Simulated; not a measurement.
## Electronic structure of C3H5NS (SMILES C#CSCN) in real space

Input file:

```
crystal:
  periodic: [false, false, false]
  atoms:
    - {symbol: C, position_ang: [-0.581829, -0.040640, 2.381191]}
    - {symbol: C, position_ang: [-0.128542, -0.666046, 1.453968]}
    - {symbol: S, position_ang: [0.524202, -1.518322, 0.172586]}
    - {symbol: C, position_ang: [-0.007236, -0.388384, -1.215702]}
    - {symbol: N, position_ang: [0.446062, 0.951444, -1.165155]}
    - {symbol: H, position_ang: [-0.991194, 0.489809, 3.207885]}
    - {symbol: H, position_ang: [0.375482, -0.899826, -2.100918]}
    - {symbol: H, position_ang: [-1.095981, -0.421275, -1.231551]}
    - {symbol: H, position_ang: [0.086444, 1.430914, -0.349031]}
    - {symbol: H, position_ang: [1.455791, 1.011129, -1.150373]}
basis:
  gaussian: {orbitals: def2-TZVPP}
hamiltonian: {xc: pbe0, dispersion: d4}
output: {orbitals: {seedname: orbitals}}
```

Launched as:

```sh
dft run in.yaml --threads 4 --pin off --events-out ev --progress --plain --max-ram 10444MiB
```

Geometry: PBE0-D4/def2-TZVP.

All numbers below come from RKS PBE0-D4/def2-TZVPP.

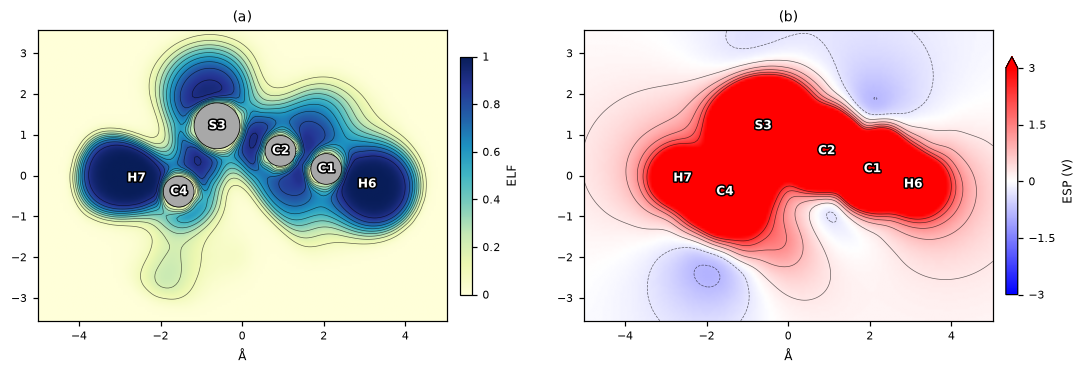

Figure 1. (a) electron localisation function; (b) molecular electrostatic potential on the plane of atoms S3, C4 and H7. Grey discs cover the atomic cores in the ELF map.

Q: Read the bonding off the picture.

A:
- The section cuts through C, S and H sites.
- C–C (1.21 Å): the ELF peaks at about 0.85 between the atoms: a multiple bond.
- C–S (1.67 Å): the ELF peaks at about 0.90 between the atoms (a covalent bond).
- C–S (1.87 Å): the ELF peaks at about 0.90 between the atoms; a covalent bond.
- C–H (1.06 Å): the ELF climbs to about 1 towards the hydrogen, as it does in any bond to H (a covalent bond by its length).
- The ELF also peaks beside S3, away from the bonds: lone-pair regions.
- In this plane, outside the dense part of the molecule, the potential is most negative (−0.9 V) near N5, which lies off the plane.

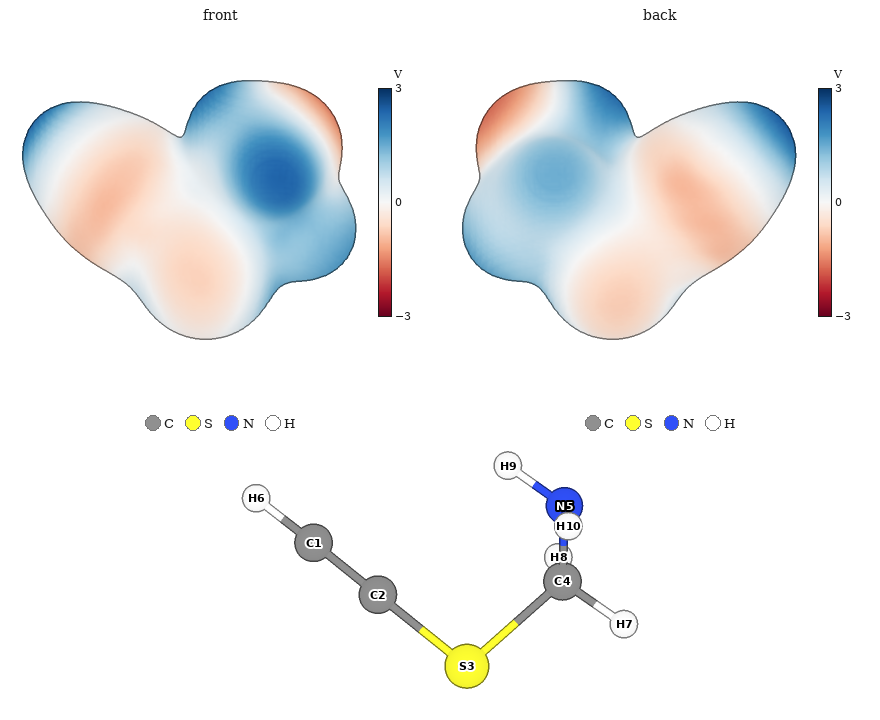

Figure 2. The molecular electrostatic potential painted on the density surface at 0.004 e/bohr³, seen from the front and from behind; red is negative and blue positive. The bare structure is drawn below in the same view.

Q: Describe the electrostatic potential map.

A: The most negative region (about −1.6 V) lies over N5, the most positive (about +2.4 V) over H6 and H10. N5 is a likely acceptor of a hydrogen bond.

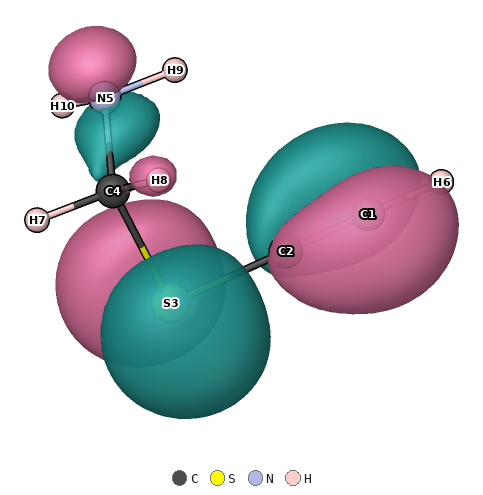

Figure 3. The HOMO at ±0.1 Å⁻³ᐟ² (teal and pink are the two phases), seen at an oblique angle.

Q: Describe this orbital and give its energy.

A: It lies mainly on S3 (about 50 %), C1 (about 25 %) and C2 (about 15 %). Its energy is −6.55 eV.

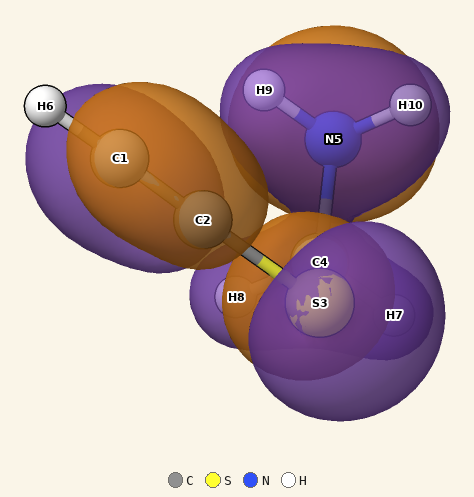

Figure 4. The HOMO−1 at ±0.08 Å⁻³ᐟ² (orange and purple are the two phases), seen at an oblique angle.

Q: Describe this orbital and give its energy.

A: Its weight (Hirshfeld) is mainly on N5 (about 40 %), S3 (about 20 %), C1 (about 10 %), C4 (about 10 %) and C2 (about 10 %). Its energy is −7.28 eV.

Cost: the PBE0-D4/def2-TZVPP single point behind this (10 atoms in its input) took 3 s on 4 threads (processor not recorded). The program was a development build.
